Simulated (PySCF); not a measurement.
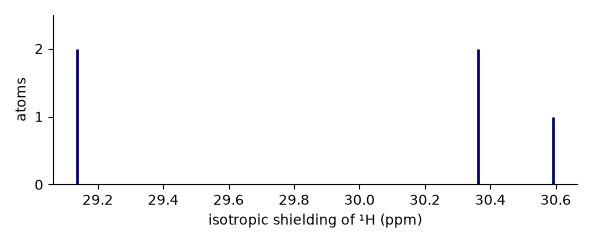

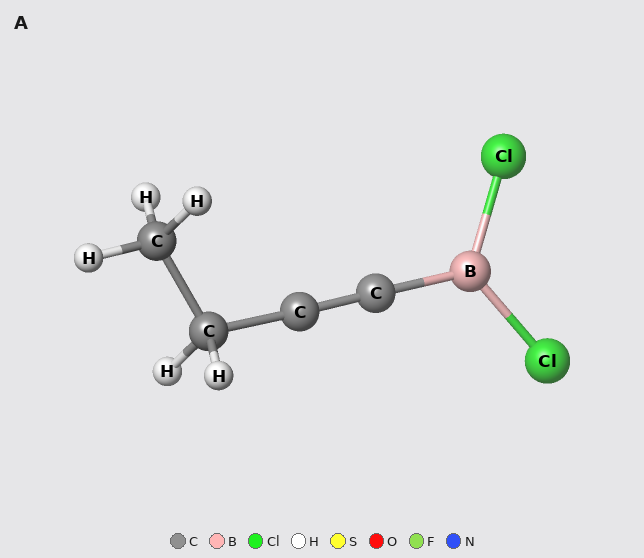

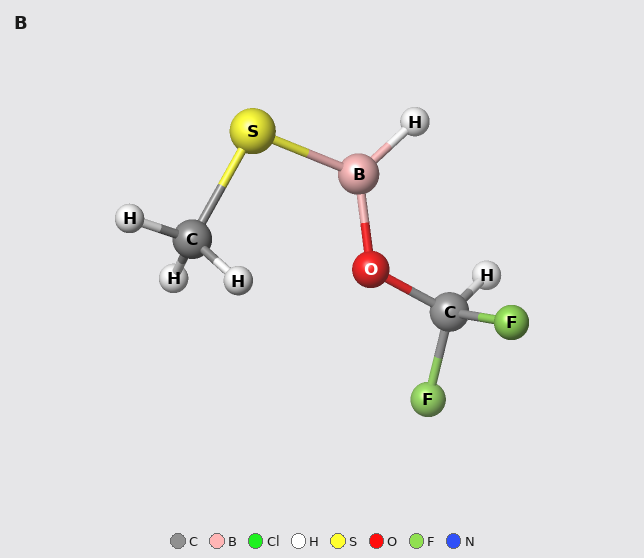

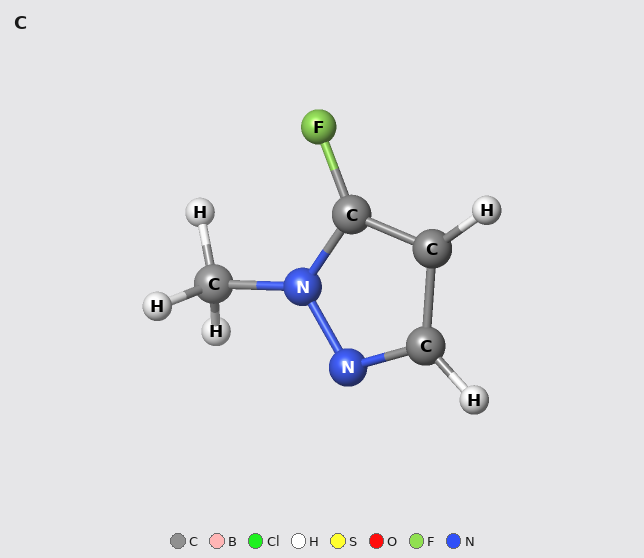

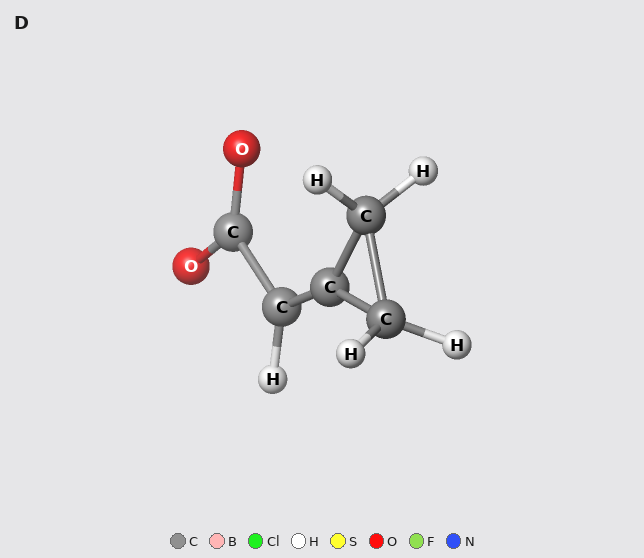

The sticks are computed shieldings of one of the molecules, for one fixed geometry (GFN2-xTB) with near-equal lines merged to their mean. Low shielding means a high chemical shift. Method: GIAO PBE0/pcSseg-1 NMR shielding, non-relativistic, gas phase (PySCF 2.14.0).

Which molecule gives this pattern?

A, `CCC#CB(Cl)Cl`. Its 5 H atoms give lines at 29.14 (2 atoms), 30.36 (2 atoms), 30.59 ppm.

The geometry is semi-empirical. Around B such bond lengths and angles can be off by a tenth of an ångström or more and by several degrees, and values that hang on the shape move with them.

Cost: 4 timed runs behind this (PBE0/pcSseg-1 NMR shielding; inputs of 12 atoms) took 24 to 40 s of wall time each, on one thread of Intel Xeon at 2.7 GHz. The hosts were shared with other jobs, which can slow a run.
